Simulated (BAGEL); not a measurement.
**CH6MgOSi (SMILES [CH3][Mg][O][SiH3]): B3LYP/6-31G(d) (density fitting with qzvpp-jkfit, spherical functions)**

Aim: the energy change on altering one bond length of CH6MgOSi at B3LYP/6-31G* (density fitting with qzvpp-jkfit, spherical functions), from 2 runs. 

Program for the calculation: BAGEL 1.2.2.

34 further runs of the same task are left out: 1 that didn't finish, 33 set aside as unsound or not needed.

## Step 1: The structure to begin with

The species is CH6MgOSi (10 atoms), meant as a singlet with charge 0. SMILES: `[CH3][Mg][O][SiH3]`. The coordinates come from a PBE0-D4/def2-TZVP relaxation.

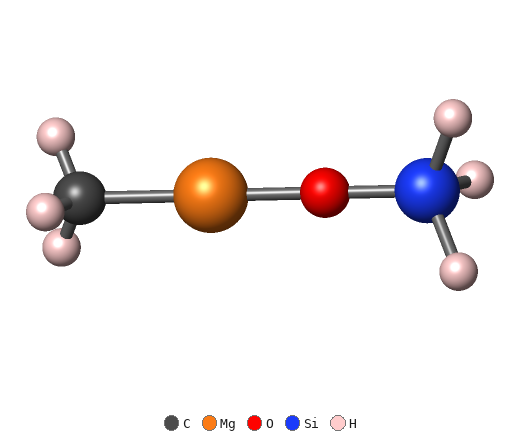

The structure, seen from a chosen angle (carbon dark grey, magnesium orange, oxygen red, silicon blue, hydrogen pink).

## Step 2: The energy at B3LYP/6-31G(d) (density fitting with qzvpp-jkfit, spherical functions)

input.json

```json
{ "bagel" : [

{
  "title" : "molecule",
  "basis" : "6-31gs.json",
  "df_basis" : "qzvpp-jkfit",
  "angstrom" : true,
  "geometry" : [
    { "atom" : "C", "xyz" : [      -0.546800,       2.432300,      -1.324800 ] },
    { "atom" : "Mg", "xyz" : [      -0.141100,       0.649700,      -0.356200 ] },
    { "atom" : "O", "xyz" : [       0.213300,      -0.900300,       0.486200 ] },
    { "atom" : "Si", "xyz" : [       0.527900,      -2.286900,       1.240900 ] },
    { "atom" : "H", "xyz" : [       0.037600,       2.531000,      -2.244300 ] },
    { "atom" : "H", "xyz" : [      -0.310600,       3.294200,      -0.694000 ] },
    { "atom" : "H", "xyz" : [      -1.602800,       2.508500,      -1.599500 ] },
    { "atom" : "H", "xyz" : [       1.988900,      -2.448800,       1.505400 ] },
    { "atom" : "H", "xyz" : [      -0.173400,      -2.367000,       2.557200 ] },
    { "atom" : "H", "xyz" : [       0.090200,      -3.463800,       0.432300 ] }
  ]
},

{
  "title" : "ks",
  "xc_func" : "b3lyp"
},

{
  "title" : "print",
  "file" : "orbitals.molden",
  "orbitals" : true
}

]}
```

The basis set 6-31G* is read from a file made from the Basis Set Exchange's data (not shown).

Launch:

```sh
$ BAGEL_NUM_THREADS=1 BAGEL input.json > input.out
```

The log of the run:

```text
* using 1 threads per process

  ===============================================================
  ===============================================================

  *** Geometry ***

  { "atom" : "C", "xyz" : [     -1.033302,      4.596381,     -2.503509 ] },
  { "atom" : "Mg", "xyz" : [     -0.266640,      1.227755,     -0.673120 ] },
  { "atom" : "O", "xyz" : [      0.403079,     -1.701320,      0.918785 ] },
  { "atom" : "Si", "xyz" : [      0.997586,     -4.321615,      2.344961 ] },
  { "atom" : "H", "xyz" : [      0.071054,      4.782897,     -4.241112 ] },
  { "atom" : "H", "xyz" : [     -0.586949,      6.225136,     -1.311470 ] },
  { "atom" : "H", "xyz" : [     -3.028853,      4.740378,     -3.022617 ] },
  { "atom" : "H", "xyz" : [      3.758476,     -4.627561,      2.844794 ] },
  { "atom" : "H", "xyz" : [     -0.327679,     -4.472982,      4.832408 ] },
  { "atom" : "H", "xyz" : [      0.170453,     -6.545633,      0.816929 ] },

  Number of auxiliary basis functions:      500

  Since a DF basis is specified, we compute 2- and 3-index integrals:
    o Being stored without compression. Storage requirement is 0.023 GB

  Number of basis functions:       76
  Number of electrons      :       46

    * METHOD: MOLECULE                             0.39

  *** Kohn-Sham DFT ***

    * Removing 16729 points whose weight is below 1.00e-10
    * Grid points: 132331

  === Nuclear Repulsion ===
   174.8697745296

       - DIIS with orbital gradients will be used.

  === KS iteration (b3lyp / 6-31gs.json) ===
      0       -548.54751743          0.15174085           0.55
      1       -412.09961322          0.19434573           0.54
      2       -422.25787030          0.15212451           0.52
      3       -569.64342514          0.11431049           0.54
      4       -603.43068826          0.06025861           0.54
      5       -591.76460694          0.07508712           0.56
      6       -603.66768642          0.05016122           0.59
      7       -604.39856274          0.03859338           0.54
      8       -606.34258771          0.02294826           0.51
      9       -606.45915177          0.01685894           0.55
     10       -606.58218176          0.00378832           0.53
     11       -606.58807870          0.00104611           0.51
     12       -606.58866325          0.00057294           0.75
     13       -606.58882091          0.00012546           0.58
     14       -606.58882909          0.00000662           0.52
     15       -606.58882913          0.00000127           0.62
     16       -606.58882913          0.00000030           0.62
     17       -606.58882913          0.00000025           0.71
     18       -606.58882913          0.00000004           0.51
     19       -606.58882913          0.00000001           0.51
     20       -606.58882913          0.00000000           0.55
    * SCF iteration converged.

    * Permanent dipole moment:
           (    0.163848,    -0.713334,     0.387888) a.u.

    * METHOD: KS                                  12.64

    * METHOD: PRINT                                0.01

  ===============================================================
```

Wall time 14 s (1 thread of Intel Xeon Platinum 8488C (Sapphire Rapids), shared host); peak memory 0.48 GiB.

## Step 3: The distorted shape, same level

input.json

```json
{ "bagel": [

{
  "title": "molecule",
  "basis": "6-31gs.json",
  "df_basis": "qzvpp-jkfit",
  "angstrom": true,
  "geometry": [
    { "atom": "C", "xyz": [   -0.018803,    2.394200,   -1.187451 ] },
    { "atom": "Mg", "xyz": [    0.386897,    0.611600,   -0.218851 ] },
    { "atom": "O", "xyz": [    0.741297,   -0.938400,    0.623549 ] },
    { "atom": "Si", "xyz": [    1.055897,   -2.325000,    1.378249 ] },
    { "atom": "H", "xyz": [    0.565597,    2.492900,   -2.106951 ] },
    { "atom": "H", "xyz": [    0.217397,    3.256100,   -0.556651 ] },
    { "atom": "H", "xyz": [   -1.602800,    2.508500,   -1.599500 ] },
    { "atom": "H", "xyz": [    2.516897,   -2.486900,    1.642749 ] },
    { "atom": "H", "xyz": [    0.354597,   -2.405100,    2.694549 ] },
    { "atom": "H", "xyz": [    0.618197,   -3.501900,    0.569649 ] }
  ]
},
{
  "title": "ks",
  "xc_func": "b3lyp"
},
{
  "title": "print",
  "file": "orbitals.molden",
  "orbitals": true
}

]}
```

The basis set 6-31G* is read from a file made from the Basis Set Exchange's data (not shown).

Launch:

```sh
$ BAGEL_NUM_THREADS=1 BAGEL input.json > input.out
```

The log of the run:

```text
* using 1 threads per process

  ===============================================================
  ===============================================================

  *** Geometry ***

  { "atom" : "C", "xyz" : [     -0.035533,      4.524382,     -2.243957 ] },
  { "atom" : "Mg", "xyz" : [      0.731129,      1.155756,     -0.413568 ] },
  { "atom" : "O", "xyz" : [      1.400848,     -1.773319,      1.178337 ] },
  { "atom" : "Si", "xyz" : [      1.995356,     -4.393613,      2.604513 ] },
  { "atom" : "H", "xyz" : [      1.068823,      4.710898,     -3.981560 ] },
  { "atom" : "H", "xyz" : [      0.410821,      6.153137,     -1.051918 ] },
  { "atom" : "H", "xyz" : [     -3.028853,      4.740378,     -3.022617 ] },
  { "atom" : "H", "xyz" : [      4.756246,     -4.699560,      3.104346 ] },
  { "atom" : "H", "xyz" : [      0.670091,     -4.544980,      5.091960 ] },
  { "atom" : "H", "xyz" : [      1.168223,     -6.617632,      1.076481 ] },

  Number of auxiliary basis functions:      500

  Since a DF basis is specified, we compute 2- and 3-index integrals:
    o Being stored without compression. Storage requirement is 0.023 GB

  Number of basis functions:       76
  Number of electrons      :       46

    * METHOD: MOLECULE                             0.27

  *** Kohn-Sham DFT ***

    * Removing 16170 points whose weight is below 1.00e-10
    * Grid points: 132890

  === Nuclear Repulsion ===
   173.3264881078

       - DIIS with orbital gradients will be used.

  === KS iteration (b3lyp / 6-31gs.json) ===
      0       -549.30723615          0.15169768           0.58
      1       -412.77346739          0.17963922           0.60
      2       -426.33614950          0.12700159           0.53
      3       -567.74382855          0.11587938           0.52
      4       -603.30673636          0.05875754           0.60
      5       -603.31789918          0.08019776           0.54
      6       -605.78580632          0.04101097           0.63
      7       -586.07420940          0.13601039           0.51
      8       -606.22076130          0.02395094           0.50
      9       -606.49118104          0.00753251           0.50
     10       -606.50574987          0.00481904           0.52
     11       -606.51478831          0.00218246           0.52
     12       -606.51660509          0.00015709           0.57
     13       -606.51661685          0.00002412           0.56
     14       -606.51661717          0.00000345           0.51
     15       -606.51661718          0.00000162           0.54
     16       -606.51661718          0.00000079           0.51
     17       -606.51661718          0.00000030           0.64
     18       -606.51661718          0.00000005           0.66
     19       -606.51661718          0.00000002           0.53
     20       -606.51661718          0.00000000           0.52
    * SCF iteration converged.

    * Permanent dipole moment:
           (   -0.111454,    -0.661750,     0.300649) a.u.

    * METHOD: KS                                  12.40

    * METHOD: PRINT                                0.01

  ===============================================================
```

Wall time 13 s (1 thread of Intel Xeon Platinum 8488C (Sapphire Rapids), shared host); peak memory 0.49 GiB.

## Step 4: Results

Level: B3LYP/6-31G* (density fitting with qzvpp-jkfit, spherical functions).

```
                                                         quantity          value
                                        first shape: total energy  -606.58883 Eh
                                       first shape: dipole moment         2.11 D
                                         first shape: HOMO energy       -7.14 eV
                                         first shape: LUMO energy       -1.04 eV
                                       first shape: HOMO–LUMO gap        6.11 eV
                                    distorted shape: total energy  -606.51662 Eh
                                   distorted shape: dipole moment         1.87 D
                                     distorted shape: HOMO energy       -7.21 eV
                                     distorted shape: LUMO energy       -1.36 eV
                                   distorted shape: HOMO–LUMO gap        5.84 eV
energy change with the C1–H7 bond stretched from 1.094 to 1.641 Å       1.965 eV
```

In words: With the C1–H7 bond stretched from 1.094 to 1.641 Å the energy rises by 1.96 eV (45 kcal/mol). The first shape isn't relaxed at this level, so the change isn't measured from a minimum.
